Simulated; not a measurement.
## Geometry relaxation, with input and output: SiPNH4S

The run: geometry relaxation of SiPNH4S, SMILES SP1N[SiH2]1. Method and program: RKS SPW92 (LDA)/def2-SVPD.

Figures and captions count atoms from 1; the log counts them from 0 in places.

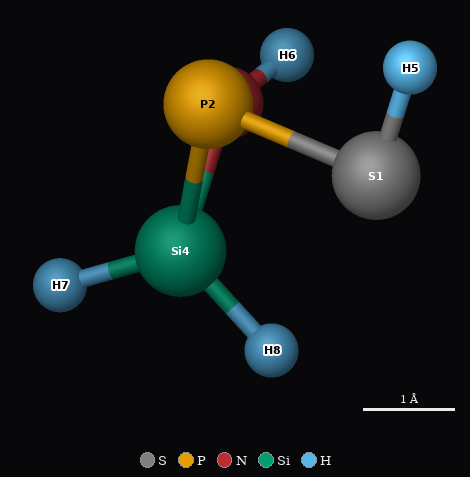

The input geometry (ball-and-stick view, seen at a tilt; atoms are numbered from 1 in the order of the input). Bond lengths as drawn: H–N 1.02 Å, H–S 1.36 Å, H–Si 1.50 Å, N–P 1.78 Å, N–Si 1.74 Å, P–S 2.20 Å and P–Si 2.24 Å.

**Summary**

| quantity | value |
| --- | --- |
| outcome | converged |
| total energy | −29431.8713 eV |
| mean-field energy | −29431.8713 eV |
| largest force (length of the vector) at the end | 0.004 eV/Å |
| hardware | 1 thread of Arm Neoverse V2, 112 GiB of memory available, shared host |
| wall time | 31 s |
| peak memory | 0.16 GiB |

**Input**
```yaml
crystal:
  periodic: [false, false, false]
  atoms:
    - { symbol: S, position_ang: [-1.53714, 1.253981, -0.961593] }
    - { symbol: P, position_ang: [0.61208, 0.807139, -0.762354] }
    - { symbol: "N", position_ang: [0.861523, 0.14249, 0.86764] }
    - { symbol: Si, position_ang: [0.38132, -1.286358, -0.007132] }
    - { symbol: H, position_ang: [-1.357244, 2.606771, -0.957834] }
    - { symbol: H, position_ang: [0.717638, 0.593255, 1.772018] }
    - { symbol: H, position_ang: [1.41912, -2.349867, -0.179401] }
    - { symbol: H, position_ang: [-1.004996, -1.824612, 0.172856] }
basis:
  gaussian: { orbitals: def2-SVPD }
hamiltonian:
  xc: lda
output:
  forces: true
relax:
  f_tol: 0.003
  max_steps: 120
```

Launch command:
```bash
dft run input.yaml --threads 1 --pin off --max-ram 2560MiB --backend cpu --events-out ev --progress --plain --runs-dir out
```

**What the program printed**
```
The last accepted step is kept in [file] (removed where the run ends without a failure and the disk answers)
Engine: dft, aarch64-unknown-linux-gnu
Functional definition: SPW92
  exchange = slater_x
  correlation = pw_c
1162 factors; their error is unknown
mean field evaluation 1: about -29423.6143 eV, gradient 6.3e1 eV
mean field evaluation 2: about -29364.1970 eV, gradient 1.4e2 eV
mean field evaluation 4: about -29430.7855 eV, gradient 1.8e1 eV
mean field evaluation 8: about -29431.8876 eV, gradient 2.2e-1 eV
mean field evaluation 16: about -29431.8570 eV, gradient 1.8e-3 eV
mean field -29431.85700989 eV, -1081.6007954842 hartree, gradient 1.7e-5 eV, S^2 0.000000; 0 other end points of the search recorded, 0 dependent functions left out
the calculation of the forces begins
reference -29431.85706099 eV, -1081.6007973622 hartree; 28, 28 occupied and 99, 99 virtual orbitals, 1162 factors
relax step   1: F+E_penalty+E_count = -29431.85700989 eV  Δ(F+E_penalty+E_count) = +0.000e0 eV  max|allowed force component| = 6.563e-1 eV/Å  Δτ_max = 0.0000 Å  (31 SCF iters, accepted)
these checks for a lower state are left out or cut short: starts, cluster_reference, orbital_swaps, neighbouring_geometries, increment
1162 factors; their error is unknown
mean field -29431.86673086 eV, -1081.6011527232 hartree, gradient 7.0e-6 eV, S^2 0.000000; 0 other end points of the search recorded, 0 dependent functions left out
the calculation of the forces begins
reference -29431.86678176 eV, -1081.6011545939 hartree; 28, 28 occupied and 99, 99 virtual orbitals, 1162 factors
relax step   2: F+E_penalty+E_count = -29431.86673086 eV  Δ(F+E_penalty+E_count) = -9.721e-3 eV  max|allowed force component| = 3.433e-1 eV/Å  Δτ_max = 0.0523 Å  (32 SCF iters, accepted)
these checks for a lower state are left out or cut short: starts, cluster_reference, orbital_swaps, neighbouring_geometries, increment
1162 factors; their error is unknown
mean field evaluation 32: about -29431.8706 eV, gradient 7.7e-4 eV
mean field -29431.87055673 eV, -1081.6012933215 hartree, gradient 7.7e-6 eV, S^2 0.000000; 0 other end points of the search recorded, 0 dependent functions left out
the calculation of the forces begins
reference -29431.87060766 eV, -1081.6012951932 hartree; 28, 28 occupied and 99, 99 virtual orbitals, 1162 factors
relax step   3: F+E_penalty+E_count = -29431.87055673 eV  Δ(F+E_penalty+E_count) = -3.826e-3 eV  max|allowed force component| = 1.105e-1 eV/Å  Δτ_max = 0.0199 Å  (32 SCF iters, accepted)
these checks for a lower state are left out or cut short: starts, cluster_reference, orbital_swaps, neighbouring_geometries, increment
1162 factors; their error is unknown
mean field -29431.87095571 eV, -1081.6013079838 hartree, gradient 2.7e-5 eV, S^2 0.000000; 0 other end points of the search recorded, 0 dependent functions left out
the calculation of the forces begins
reference -29431.87100664 eV, -1081.6013098555 hartree; 28, 28 occupied and 99, 99 virtual orbitals, 1162 factors
relax step   4: F+E_penalty+E_count = -29431.87095571 eV  Δ(F+E_penalty+E_count) = -3.990e-4 eV  max|allowed force component| = 3.255e-2 eV/Å  Δτ_max = 0.0049 Å  (32 SCF iters, accepted)
these checks for a lower state are left out or cut short: starts, cluster_reference, orbital_swaps, neighbouring_geometries, increment
1162 factors; their error is unknown
mean field -29431.87101676 eV, -1081.6013102272 hartree, gradient 2.7e-5 eV, S^2 0.000000; 0 other end points of the search recorded, 0 dependent functions left out
the calculation of the forces begins
reference -29431.87106768 eV, -1081.6013120984 hartree; 28, 28 occupied and 99, 99 virtual orbitals, 1162 factors
relax step   5: F+E_penalty+E_count = -29431.87101676 eV  Δ(F+E_penalty+E_count) = -6.104e-5 eV  max|allowed force component| = 5.412e-2 eV/Å  Δτ_max = 0.0104 Å  (32 SCF iters, accepted)
these checks for a lower state are left out or cut short: starts, cluster_reference, orbital_swaps, neighbouring_geometries, increment
1162 factors; their error is unknown
mean field -29431.87118573 eV, -1081.6013164368 hartree, gradient 2.7e-5 eV, S^2 0.000000; 0 other end points of the search recorded, 0 dependent functions left out
the calculation of the forces begins
reference -29431.87123666 eV, -1081.6013183083 hartree; 28, 28 occupied and 99, 99 virtual orbitals, 1162 factors
relax step   6: F+E_penalty+E_count = -29431.87118573 eV  Δ(F+E_penalty+E_count) = -1.690e-4 eV  max|allowed force component| = 1.164e-2 eV/Å  Δτ_max = 0.0045 Å  (31 SCF iters, accepted)
these checks for a lower state are left out or cut short: starts, cluster_reference, orbital_swaps, neighbouring_geometries, increment
1162 factors; their error is unknown
mean field -29431.87120127 eV, -1081.6013170077 hartree, gradient 2.7e-5 eV, S^2 0.000000; 0 other end points of the search recorded, 0 dependent functions left out
the calculation of the forces begins
reference -29431.87125219 eV, -1081.6013188792 hartree; 28, 28 occupied and 99, 99 virtual orbitals, 1162 factors
relax step   7: F+E_penalty+E_count = -29431.87120127 eV  Δ(F+E_penalty+E_count) = -1.554e-5 eV  max|allowed force component| = 3.935e-2 eV/Å  Δτ_max = 0.0071 Å  (31 SCF iters, accepted)
these checks for a lower state are left out or cut short: starts, cluster_reference, orbital_swaps, neighbouring_geometries, increment
1162 factors; their error is unknown
mean field evaluation 64: about -29431.9010 eV, gradient 3.3e-4 eV
mean field -29431.87126982 eV, -1081.6013195269 hartree, gradient 2.6e-5 eV, S^2 0.000000; 0 other end points of the search recorded, 0 dependent functions left out
the calculation of the forces begins
reference -29431.87132075 eV, -1081.6013213985 hartree; 28, 28 occupied and 99, 99 virtual orbitals, 1162 factors
relax step   8: F+E_penalty+E_count = -29431.87126982 eV  Δ(F+E_penalty+E_count) = -6.855e-5 eV  max|allowed force component| = 6.203e-3 eV/Å  Δτ_max = 0.0043 Å  (32 SCF iters, accepted)
these checks for a lower state are left out or cut short: starts, cluster_reference, orbital_swaps, neighbouring_geometries, increment
1162 factors; their error is unknown
mean field -29431.87127567 eV, -1081.6013197420 hartree, gradient 1.2e-5 eV, S^2 0.000000; 0 other end points of the search recorded, 0 dependent functions left out
the calculation of the forces begins
reference -29431.87132660 eV, -1081.6013216137 hartree; 28, 28 occupied and 99, 99 virtual orbitals, 1162 factors
relax step   9: F+E_penalty+E_count = -29431.87127567 eV  Δ(F+E_penalty+E_count) = -5.853e-6 eV  max|allowed force component| = 2.891e-3 eV/Å  Δτ_max = 0.0017 Å  (25 SCF iters, accepted)
1162 factors; their error is unknown
mean field evaluation 96: about -29431.8713 eV, gradient 1.9e-5 eV
```

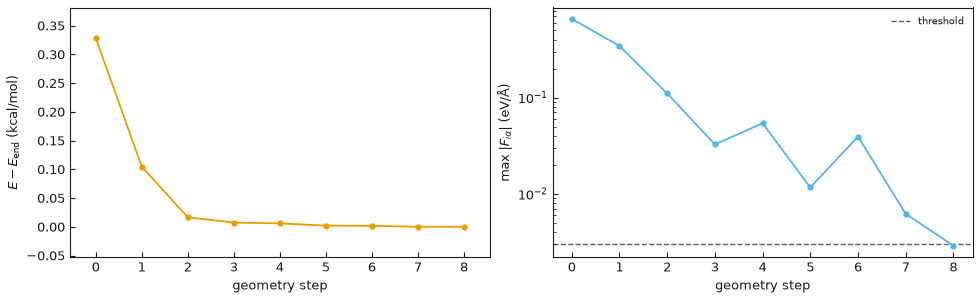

Progress of the relaxation, step by step (the first geometry is step 0 here and step 1 in the log).

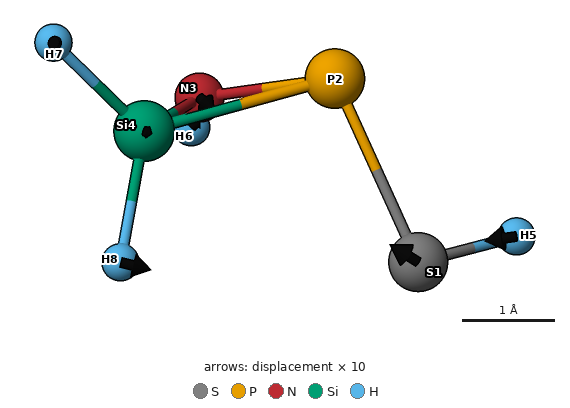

The starting structure with the displacements as black arrows, magnified 10 times (ball-and-stick view, seen at a tilt). The two geometries are laid on each other by the best rigid fit. After 8 geometry steps the energy has fallen by 0.33 kcal/mol. Largest force component: 0.66 eV/Å at the start, 0.0029 eV/Å at the end. The largest move after the best rigid fit is that of S1, 0.039 Å. Largest moves by element: S 0.039 Å, H 0.037 Å, N 0.025 Å, Si 0.010 Å, P 0.007 Å. Distances before and after: S1–P2 2.204 → 2.179 Å, P2–N3 1.778 → 1.755 Å, N3–Si4 1.743 → 1.728 Å, P2–Si4 2.237 → 2.224 Å. (Atoms are counted from 1 in the order of the input.)

```
mean field -29431.87127567 eV, -1081.6013197420 hartree, gradient 1.2e-5 eV, S^2 0.000000; 1 other end points of the search recorded, 0 dependent functions left out
the calculation of the forces begins
reference -29431.87132660 eV, -1081.6013216137 hartree; 28, 28 occupied and 99, 99 virtual orbitals, 1162 factors
Total energy: -29431.87132660 eV, -1081.6013216137 hartree
Atom 0 at    -1.513411     1.223859    -0.956809 Å, force    -0.000475    -0.001016    -0.000632 eV/Å
Atom 1 at     0.615596     0.801988    -0.760634 Å, force    -0.001829     0.001831    -0.001160 eV/Å
Atom 2 at     0.842272     0.148131     0.852107 Å, force     0.001507    -0.001676     0.002891 eV/Å
Atom 3 at     0.377195    -1.276872    -0.008395 Å, force    -0.002072     0.001515    -0.000036 eV/Å
Atom 4 at    -1.354108     2.581493    -0.931124 Å, force     0.001374     0.000321    -0.000034 eV/Å
Atom 5 at     0.725744     0.600490     1.762180 Å, force     0.000301    -0.000408    -0.001386 eV/Å
Atom 6 at     1.418892    -2.339726    -0.170847 Å, force     0.000973     0.000082     0.000380 eV/Å
Atom 7 at    -1.019879    -1.796563     0.157721 Å, force     0.000222    -0.000649    -0.000024 eV/Å
Dipole moment:     0.108710    -0.092838     0.299306 e Å
```

**Trajectory as extended XYZ (Å, eV, eV/Å), 9 frames, from step=1 to step=9**
```
8
Properties=species:S:1:pos:R:3:forces:R:3 step=1 energy=-29431.85701
S    -1.5371    1.2540   -0.9616    0.2663  -0.1693   0.0572
P     0.6121    0.8071   -0.7624   -0.1861  -0.2037   0.3722
N     0.8615    0.1425    0.8676   -0.1674  -0.1541  -0.6563
Si    0.3813   -1.2864   -0.0071    0.0897   0.3974   0.1170
H    -1.3572    2.6068   -0.9578    0.0263   0.0514   0.0093
H     0.7176    0.5933    1.7720   -0.0204   0.0455   0.1013
H     1.4191   -2.3499   -0.1794    0.0378   0.0050  -0.0066
H    -1.0050   -1.8246    0.1729   -0.0461   0.0279   0.0060
8
Properties=species:S:1:pos:R:3:forces:R:3 step=2 energy=-29431.86673
S    -1.5188    1.2182   -0.9477    0.1405   0.0190  -0.0187
P     0.6216    0.8039   -0.7707   -0.1276  -0.1678   0.2630
N     0.8499    0.1510    0.8573   -0.0307  -0.0822  -0.3433
Si    0.3735   -1.2758   -0.0106    0.0989   0.1932   0.0817
H    -1.3330    2.5716   -0.9277   -0.0580   0.0282  -0.0002
H     0.7008    0.6080    1.7598   -0.0077   0.0081   0.0157
H     1.4181   -2.3338   -0.1849   -0.0053  -0.0088   0.0153
H    -1.0198   -1.8004    0.1686   -0.0099   0.0103  -0.0135
8
Properties=species:S:1:pos:R:3:forces:R:3 step=3 energy=-29431.87056
S    -1.5088    1.2173   -0.9461    0.0023   0.0091  -0.0165
P     0.6221    0.7996   -0.7671   -0.0118  -0.0251   0.0959
N     0.8545    0.1477    0.8530   -0.0226   0.0032  -0.1105
Si    0.3766   -1.2755   -0.0097    0.0306   0.0333   0.0345
H    -1.3525    2.5756   -0.9270    0.0004  -0.0024   0.0031
H     0.7054    0.6049    1.7564    0.0073  -0.0102  -0.0066
H     1.4180   -2.3386   -0.1741   -0.0139  -0.0061   0.0037
H    -1.0231   -1.7883    0.1588    0.0077  -0.0017  -0.0037
8
Properties=species:S:1:pos:R:3:forces:R:3 step=4 energy=-29431.87096
S    -1.5105    1.2190   -0.9477   -0.0094   0.0069  -0.0063
P     0.6191    0.8004   -0.7650    0.0144  -0.0045   0.0282
N     0.8548    0.1477    0.8510   -0.0251   0.0196  -0.0326
Si    0.3783   -1.2755   -0.0092    0.0113  -0.0049   0.0075
H    -1.3534    2.5772   -0.9265    0.0016  -0.0057   0.0022
H     0.7080    0.6037    1.7553    0.0104  -0.0089  -0.0006
H     1.4175   -2.3411   -0.1699   -0.0065  -0.0018  -0.0009
H    -1.0215   -1.7885    0.1563    0.0034  -0.0008   0.0025
8
Properties=species:S:1:pos:R:3:forces:R:3 step=5 energy=-29431.87102
S    -1.5113    1.2175   -0.9507   -0.0054   0.0117  -0.0041
P     0.6183    0.8007   -0.7627    0.0124  -0.0045   0.0351
N     0.8523    0.1485    0.8535   -0.0202  -0.0069  -0.0541
Si    0.3773   -1.2751   -0.0065    0.0167   0.0101  -0.0050
H    -1.3548    2.5759   -0.9309   -0.0012  -0.0053   0.0025
H     0.7166    0.6012    1.7606    0.0023   0.0090   0.0118
H     1.4168   -2.3390   -0.1736   -0.0044  -0.0072   0.0055
H    -1.0230   -1.7869    0.1545   -0.0002  -0.0069   0.0083
8
Properties=species:S:1:pos:R:3:forces:R:3 step=6 energy=-29431.87119
S    -1.5119    1.2202   -0.9531   -0.0038   0.0043  -0.0022
P     0.6177    0.8017   -0.7623    0.0045   0.0017   0.0064
N     0.8492    0.1491    0.8517   -0.0084  -0.0087  -0.0092
Si    0.3784   -1.2755   -0.0073    0.0007   0.0012  -0.0116
H    -1.3551    2.5784   -0.9297    0.0014  -0.0031   0.0011
H     0.7179    0.6004    1.7602    0.0043   0.0097   0.0074
H     1.4165   -2.3411   -0.1716    0.0049  -0.0024   0.0030
H    -1.0205   -1.7903    0.1563   -0.0037  -0.0026   0.0051
8
Properties=species:S:1:pos:R:3:forces:R:3 step=7 energy=-29431.87120
S    -1.5127    1.2208   -0.9533   -0.0021   0.0066  -0.0033
P     0.6168    0.8022   -0.7602    0.0046  -0.0063   0.0137
N     0.8450    0.1471    0.8536    0.0032   0.0145  -0.0393
Si    0.3776   -1.2759   -0.0080   -0.0044  -0.0043  -0.0046
H    -1.3554    2.5788   -0.9322    0.0004  -0.0027   0.0017
H     0.7247    0.6020    1.7612   -0.0032   0.0037   0.0277
H     1.4172   -2.3401   -0.1711    0.0050  -0.0057   0.0008
H    -1.0210   -1.7919    0.1542   -0.0036  -0.0057   0.0035
8
Properties=species:S:1:pos:R:3:forces:R:3 step=8 energy=-29431.87127
S    -1.5137    1.2231   -0.9563    0.0021   0.0002   0.0008
P     0.6157    0.8026   -0.7604    0.0002  -0.0035  -0.0005
N     0.8437    0.1479    0.8522   -0.0011   0.0062  -0.0001
Si    0.3776   -1.2765   -0.0085   -0.0035  -0.0006  -0.0034
H    -1.3545    2.5808   -0.9314    0.0002   0.0002   0.0004
H     0.7253    0.6003    1.7620    0.0003   0.0000   0.0027
H     1.4181   -2.3403   -0.1704    0.0036  -0.0009  -0.0008
H    -1.0199   -1.7951    0.1569   -0.0018  -0.0015   0.0010
8
Properties=species:S:1:pos:R:3:forces:R:3 step=9 energy=-29431.87128
S    -1.5134    1.2239   -0.9568   -0.0005  -0.0010  -0.0006
P     0.6156    0.8020   -0.7606   -0.0018   0.0018  -0.0012
N     0.8423    0.1481    0.8521    0.0015  -0.0017   0.0029
Si    0.3772   -1.2769   -0.0084   -0.0021   0.0015   0.0000
H    -1.3541    2.5815   -0.9311    0.0014   0.0003   0.0000
H     0.7257    0.6005    1.7622    0.0003  -0.0004  -0.0014
H     1.4189   -2.3397   -0.1708    0.0010   0.0001   0.0004
H    -1.0199   -1.7966    0.1577    0.0002  -0.0006   0.0000
```
